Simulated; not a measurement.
**TaS$_{2}$ (slab): density, localisation and related maps**

Input

```
crystal:
  lattice:
    - [3.3438574903, 0.0, 0.0]
    - [-1.6719287451, 2.8958655332, 0.0]
    - [0.0, 0.0, 23.6691225099]
  atoms:
    - { symbol: Ta, position: [0.0, 0.0, 0.2552811421] }
    - { symbol: S, position: [0.3333333333, 0.6666666667, 0.3204411677] }
    - { symbol: S, position: [0.6666666667, 0.3333333333, 0.1901211166] }
    - { symbol: Ta, position: [-0.3333333333, 0.3333333333, 0.5352053874] }
    - { symbol: S, position: [0.0, 1.0, 0.600365413] }
    - { symbol: S, position: [0.3333333333, 0.6666666667, 0.4700453619] }
basis:
  ecutwfc: 420
kpoints:
  mp_grid: { grid: [12, 12, 1] }
hamiltonian:
  xc: pbe
  dispersion: d3bj
scf:
  occupations: { method: gaussian, width: 0.1 }
output:
  forces: true
  eigenvalues: true
  write_density: true
  write_potential: true
  elf: true
  volumetric_format: npy
relax:
  adjacent_minimum: "off"
  f_tol: 0.003
  max_steps: 20
  constraints: [{ site: 2 }, { sites: [0, 1, 3, 4, 5], fix: xy }]
efield:
  axis: 3
  dipole_correction: true
  ramp_width: 0.04
```

Command:

```sh
dft run input.yaml --threads 1 --pin off --max-ram 3072MiB --backend cpu --events-out ev --progress --plain --runs-dir out
```

The fields are those of the relaxed geometry.

Computed with an electronic-structure code, DFT PBE+D3(BJ), scalar-relativistic, plane waves, PAW.

Core electrons are frozen (PAW), and the valence fields are smoothed inside the atomic spheres.

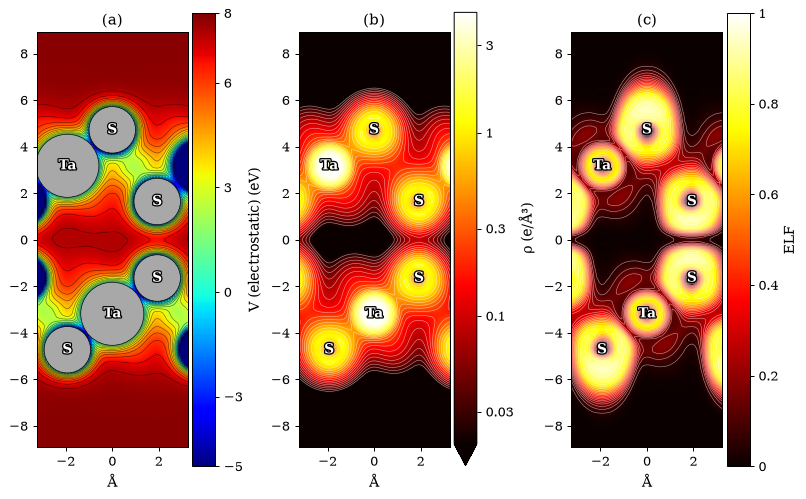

Figure 1. (a) electrostatic potential energy of an electron; (b) valence pseudo-density; (c) ELF on the (110) plane of the calculation cell, a cut from vacuum to vacuum. Grey discs cover the atomic cores in the potential map.

Describe what can be read from this map.

Answer. Atoms in the plane: Ta and S.
Ta–S (2.47 Å): ρ is about 0.53 e/Å³ halfway; the ELF peaks at about 0.85 in the valence shell of S, 0.8 Å from its nucleus, and is about 0.40 at the midpoint.
The density dies away to nearly zero in the vacuum.
The features right at Ta lie inside the PAW spheres, where the map follows smoothed inner orbitals and isn't to be read closely.
Outside the cores the potential energy rises away from the atoms and is highest in the vacuum; its zero is arbitrary.

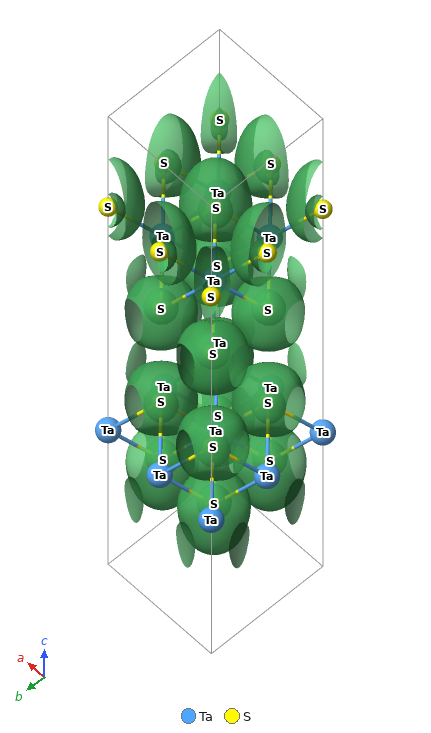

Figure 2. Isosurface of the electron localisation function at 0.7 (green), seen at an oblique angle. Only the valence region is drawn (cores and ρ < 0.01 e/Å³ removed). Sticks mark near contacts.

Describe the localisation domains.

Answer. The ELF exceeds this value in four regions wrapped around S (the valence shell of each), counted in one cell of 6 atoms. Counts are for one cell; the picture repeats the cell along the surface.

Metal or insulator at this level of theory?

Answer. It is gapless in this calculation (a metal or semimetal).

Time and hardware: the PBE+D3(BJ) relaxation behind this (6 atoms in its input) took 67 s (wall time) on one thread of Intel Xeon Platinum 8259CL (Skylake/Cascade Lake), with a peak memory of 0.49 GiB. The host was shared with other jobs. The program was a development build.
